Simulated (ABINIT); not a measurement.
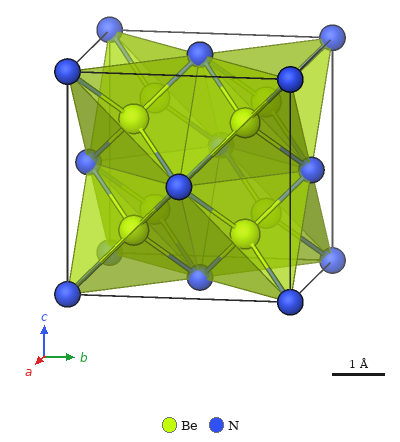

Figure 1. The input geometry (polyhedral view of the cell 4 times as large as that of the calculation, set on its symmetry axes, seen slightly off an axis; polyhedra are completed across the faces of the cell). An atom can appear more than once, as a periodic image.

# Positron calculation, with input and output: Be₂N (part 1 of 2)

System: Be₂N (Fm-3m, 3 atoms in the cell).
Method: Kohn-Sham DFT of a periodic cell, LDA, JTH PAW LDA v2.0, no spin polarisation (ABINIT 10.8.3).

The structure was built on a prototype by a generator; it need not be a known phase.

## Input file
```
# Datasets
ndtset 2

# Pseudopotentials
pp_dirpath "./"
pseudos "Be.LDA_PW-JTH.xml, N.LDA_PW-JTH.xml"

# Structure
acell 3.1205470782 3.1205470782 3.1205470782 Angstrom
rprim
     0.0000000000     0.7071067812     0.7071067812
     0.7071067812     0.0000000000     0.7071067812
     0.7071067812     0.7071067812     0.0000000000
ntypat 2
znucl 4 7
natom 3
typat 1 1 2
xred
            1/4            1/4            1/4
            3/4            3/4            3/4
            0.0            0.0            0.0

# Plane-wave basis
ecut 22.0
pawecutdg 44.0

# Exchange and correlation
ixc 7

# SCF cycle
nstep 80

# Output
iomode 3
prteig 0
prtebands 0
prtwf 0

# Dataset 1: electrons
kptopt1 1
ngkpt1 7 7 7
nshiftk1 1
shiftk1 0.0 0.0 0.0
nband1 11
occopt1 3
tsmear1 0.05 eV
tolvrs1 1.0e-10
prtden1 1

# Dataset 2: positron in the electrons' density
positron2 1
ixcpositron2 3
getden2 1
kptopt2 0
nkpt2 1
kpt2 0.0 0.0 0.0
nband2 1
occopt2 2
occ2 1.0
posocc2 1.0
toldfe2 1.0e-7
nline2 10
nnsclo2 2
optforces2 0
optstress2 0
prtden2 0
```

Run on 1 thread of Arm Neoverse V1, 24 GiB of memory available, shared host.

Launched with:
```bash
abinit run.abi > log 2>&1
```

## Output
```
.Version 10.8.3 of ABINIT
 DATASET    1 : space group Fm -3 m (#225); Bravais cF (face-center cubic)
================================================================================
 Values of the parameters that define the memory need for DATASET  1.
     intxc =       0    ionmov =       0      iscf =      17    lmnmax =       8
     lnmax =       4     mgfft =      27  mpssoang =       2    mqgrid =    3001
     natom =       3  nloc_mem =       2    nspden =       1   nspinor =       1
    nsppol =       1      nsym =      48    n1xccc =       1    ntypat =       2
    occopt =       3   xclevel =       1
       mpw =         722          nfft =       19683          nkpt =          20
 PAW method is used; the additional fine FFT grid is defined by:
   mgfftf=        36    nfftf =     46656
================================================================================
================================================================================

 DATASET    2 : space group Fm -3 m (#225); Bravais cF (face-center cubic)
================================================================================
 Values of the parameters that define the memory need for DATASET  2.
     intxc =       0    ionmov =       0      iscf =      17    lmnmax =       8
     lnmax =       4     mgfft =      27  mpssoang =       2    mqgrid =    3001
     natom =       3  nloc_mem =       2    nspden =       1   nspinor =       1
    nsppol =       1      nsym =      48    n1xccc =       1    ntypat =       2
    occopt =       2   xclevel =       1
       mpw =         363          nfft =       19683          nkpt =           1
 PAW method is used; the additional fine FFT grid is defined by:
   mgfftf=        36    nfftf =     46656
================================================================================
================================================================================

--------------------------------------------------------------------------------
------------- Echo of variables that govern the present computation ------------
--------------------------------------------------------------------------------
 -outvars: echo values of preprocessed input variables --------
            acell      5.8969793408E+00  5.8969793408E+00  5.8969793408E+00 Bohr
              amu      9.01218200E+00  1.40067400E+01
             ecut      2.20000000E+01 Hartree
           getden1          0
           getden2          1
              ixc           7
      ixcpositron1          1
      ixcpositron2          3
           jdtset        1    2
           kptopt1          1
           kptopt2          0
         kptrlatt        7    0    0      0    7    0      0    0    7
          kptrlen1     4.12788554E+01
          kptrlen2     3.00000000E+01
            natom           3
            nband1         11
            nband2          1
           ndtset           2
            ngfft          27      27      27
          ngfftdg          36      36      36
             nkpt1         20
             nkpt2          1
            nline1          4
            nline2         10
           nnsclo1          0
           nnsclo2          2
            nstep          80
             nsym          48
           ntypat           2
           occopt1          3
           occopt2          2
        optforces1          2
        optforces2          0
        optstress1          1
        optstress2          0
        pawecutdg      4.40000000E+01 Hartree
         positron1          0
         positron2          1
           prtden1          1
           prtden2          0
        prtebands           0
           prteig           0
            prtwf           0
            rprim      0.0000000000E+00  7.0710678120E-01  7.0710678120E-01
                       7.0710678120E-01  0.0000000000E+00  7.0710678120E-01
                       7.0710678120E-01  7.0710678120E-01  0.0000000000E+00
           shiftk1     0.00000000E+00  0.00000000E+00  0.00000000E+00
           shiftk2     5.00000000E-01  5.00000000E-01  5.00000000E-01
          spgroup         225
           toldfe1     0.00000000E+00 Hartree
           toldfe2     1.00000000E-07 Hartree
           tolvrs1     1.00000000E-10
           tolvrs2     0.00000000E+00
           tsmear1     1.83746611E-03 Hartree
           tsmear2     1.00000000E-02 Hartree
            typat      1  1  2
           useylm           1
           xangst      1.1032800000E+00  1.1032800000E+00  1.1032800000E+00
                       3.3098400001E+00  3.3098400001E+00  3.3098400001E+00
                       0.0000000000E+00  0.0000000000E+00  0.0000000000E+00
            xcart      2.0848970402E+00  2.0848970402E+00  2.0848970402E+00
                       6.2546911207E+00  6.2546911207E+00  6.2546911207E+00
                       0.0000000000E+00  0.0000000000E+00  0.0000000000E+00
             xred      2.5000000000E-01  2.5000000000E-01  2.5000000000E-01
                       7.5000000000E-01  7.5000000000E-01  7.5000000000E-01
                       0.0000000000E+00  0.0000000000E+00  0.0000000000E+00
            znucl        4.00000    7.00000

================================================================================

 chkinp: Checking input parameters for consistency, jdtset=   1.

 chkinp: Checking input parameters for consistency, jdtset=   2.

================================================================================
== DATASET  1 ==================================================================

--- !DatasetInfo
iteration_state: {dtset: 1, }
dimensions: {natom: 3, nkpt: 20, mband: 11, nsppol: 1, nspinor: 1, nspden: 1, mpw: 722, }
cutoff_energies: {ecut:  22.0, pawecutdg:  44.0, }
electrons: {nelect:   1.30000000E+01, charge:   0.00000000E+00, occopt:   3.00000000E+00, tsmear:   1.83746611E-03, }
meta: {optdriver: 0, ionmov: 0, optcell: 0, iscf: 17, paral_kgb: 0, }
...

 Exchange-correlation functional for the present dataset will be:
  LDA: Perdew-Wang 92 LSD fit to Ceperley-Alder data - ixc=7
  J.P.Perdew and Y.Wang, PRB 45, 13244 (1992)

 Real(R)+Recip(G) space primitive vectors, cartesian coordinates (Bohr,Bohr^-1):
 R(1)=  0.0000000  4.1697941  4.1697941  G(1)= -0.1199100  0.1199100  0.1199100
 R(2)=  4.1697941  0.0000000  4.1697941  G(2)=  0.1199100 -0.1199100  0.1199100
 R(3)=  4.1697941  4.1697941  0.0000000  G(3)=  0.1199100  0.1199100 -0.1199100
 Unit cell volume ucvol=  1.4500194E+02 bohr^3
 Angles (23,13,12)=  6.00000000E+01  6.00000000E+01  6.00000000E+01 degrees

 Coarse grid specifications (used for wave-functions):

 getcut: wavevector=  0.0000  0.0000  0.0000  ngfft=  27  27  27
         ecut(hartree)=     22.000   => boxcut(ratio)=   2.09126

 Fine grid specifications (used for densities):

 getcut: wavevector=  0.0000  0.0000  0.0000  ngfft=  36  36  36
         ecut(hartree)=     44.000   => boxcut(ratio)=   2.04447

--- Pseudopotential description ------------------------------------------------
- pspini: atom type   1  psp file is ./Be.LDA_PW-JTH.xml
 Pseudopotential format is: paw10
 basis_size (lnmax)=  4 (lmn_size=  8), orbitals=   0   0   1   1
 Spheres core radius: rc_sph= 1.60727588
 Shapefunction is SIN type: shapef(r)=[sin(pi*r/rshp)/(pi*r/rshp)]**2
 Radius for shape functions =  1.40108027
 Compensation charge density is not taken into account in XC energy/potential

- pspini: atom type   2  psp file is ./N.LDA_PW-JTH.xml
 Pseudopotential format is: paw10
 basis_size (lnmax)=  4 (lmn_size=  8), orbitals=   0   0   1   1
 Spheres core radius: rc_sph= 1.20497474
 Shapefunction is SIN type: shapef(r)=[sin(pi*r/rshp)/(pi*r/rshp)]**2
 Radius for shape functions =  1.00243812
 Compensation charge density is not taken into account in XC energy/potential

   1.39199597E+02                                ecore*ucvol(ha*bohr**3)
--------------------------------------------------------------------------------

================================================================================

--- !BeginCycle
iteration_state: {dtset: 1, }
solver: {iscf: 17, nstep: 80, nline: 4, wfoptalg: 10, }
tolerances: {tolvrs: 1.00E-10, }
...

     iter   Etot(hartree)      deltaE(h)  residm     nres2
 ETOT  1  -38.728606011422    -3.873E+01 1.866E+01 7.322E+00
 ETOT  2  -39.236010516322    -5.074E-01 1.441E-02 1.700E+00
 ETOT  3  -39.234036385817     1.974E-03 1.563E-03 1.625E-01
 ETOT  4  -39.233917441292     1.189E-04 3.829E-04 1.232E-02
 ETOT  5  -39.233880158835     3.728E-05 7.320E-06 2.755E-04
 ETOT  6  -39.233880799225    -6.404E-07 7.899E-06 7.576E-05
 ETOT  7  -39.233880641522     1.577E-07 5.173E-06 4.152E-07
 ETOT  8  -39.233880647806    -6.284E-09 2.745E-06 1.706E-06
 ETOT  9  -39.233880645645     2.161E-09 6.828E-06 2.417E-07
 ETOT 10  -39.233880645384     2.609E-10 2.267E-06 1.719E-09
 ETOT 11  -39.233880645386    -2.224E-12 6.221E-06 1.211E-09
 ETOT 12  -39.233880645384     1.762E-12 2.034E-06 1.852E-11

 At SCF step   12       nres2   =  1.85E-11 < tolvrs=  1.00E-10 =>converged.

 Cartesian components of stress tensor (hartree/bohr^3)
  sigma(1 1)=  2.63008927E-04  sigma(3 2)=  0.00000000E+00
  sigma(2 2)=  2.63008927E-04  sigma(3 1)=  0.00000000E+00
  sigma(3 3)=  2.63008927E-04  sigma(2 1)=  0.00000000E+00

--- !ResultsGS
iteration_state: {dtset: 1, }
comment   : Summary of ground state results
lattice_vectors:
- [  0.0000000,   4.1697941,   4.1697941, ]
- [  4.1697941,   0.0000000,   4.1697941, ]
- [  4.1697941,   4.1697941,   0.0000000, ]
lattice_lengths: [   5.89698,    5.89698,    5.89698, ]
lattice_angles: [ 60.000,  60.000,  60.000, ] # degrees, (23, 13, 12)
lattice_volume:   1.4500194E+02
convergence: {deltae:  1.762E-12, res2:  1.852E-11, residm:  2.034E-06, diffor: null, }
etotal    :  -3.92338806E+01
entropy   :   0.00000000E+00
fermie    :   3.95595708E-01
cartesian_stress_tensor: # hartree/bohr^3
- [  2.63008927E-04,   0.00000000E+00,   0.00000000E+00, ]
- [  0.00000000E+00,   2.63008927E-04,   0.00000000E+00, ]
- [  0.00000000E+00,   0.00000000E+00,   2.63008927E-04, ]
pressure_GPa:  -7.7380E+00
xred      :
- [  2.5000E-01,   2.5000E-01,   2.5000E-01, Be]
- [  7.5000E-01,   7.5000E-01,   7.5000E-01, Be]
- [  0.0000E+00,   0.0000E+00,   0.0000E+00,  N]
cartesian_forces: # hartree/bohr
- [ -1.09306669E-30,  -8.40820530E-32,   1.26123079E-30, ]
- [  6.72656424E-31,   1.68164106E-31,  -1.00898464E-30, ]
- [  4.20410265E-31,  -8.40820530E-32,  -2.52246159E-31, ]
force_length_stats: {min:   4.97436134E-31, max:   1.67109775E-30, mean:   1.13092902E-30, }
...

 Integrated electronic density in atomic spheres:
 ------------------------------------------------
 Atom  Sphere_radius  Integrated_density
    1        1.60728          2.57851107
    2        1.60728          2.57851107
    3        1.20497          2.54822616

================================================================================

 ----iterations are completed or convergence reached----

 Mean square residual over all n,k,spin=   92.466E-10; max=  20.336E-07
 reduced coordinates (array xred) for    3 atoms
       0.250000000000      0.250000000000      0.250000000000
       0.750000000000      0.750000000000      0.750000000000
       0.000000000000      0.000000000000      0.000000000000
 rms dE/dt=  3.2133E-30; max dE/dt=  6.3109E-30; dE/dt below (all hartree)
    1      -0.000000000000      0.000000000000      0.000000000000
    2       0.000000000000      0.000000000000     -0.000000000000
    3       0.000000000000      0.000000000000      0.000000000000

 cartesian coordinates (angstrom) at end:
    1      1.10328000002453     1.10328000002453     1.10328000002453
    2      3.30984000007360     3.30984000007360     3.30984000007360
    3      0.00000000000000     0.00000000000000     0.00000000000000

 cartesian forces (hartree/bohr) at end:
    1     -0.00000000000000    -0.00000000000000     0.00000000000000
    2      0.00000000000000     0.00000000000000    -0.00000000000000
    3      0.00000000000000    -0.00000000000000    -0.00000000000000
 frms,max,avg= 7.1014914E-31 1.2612308E-30   0.000E+00  0.000E+00  0.000E+00 h/b
```

Run time: the ABINIT run behind this (3 atoms in its input) needed 7.5 s of wall time on one thread of Arm Neoverse V1. The machine was shared with other jobs.
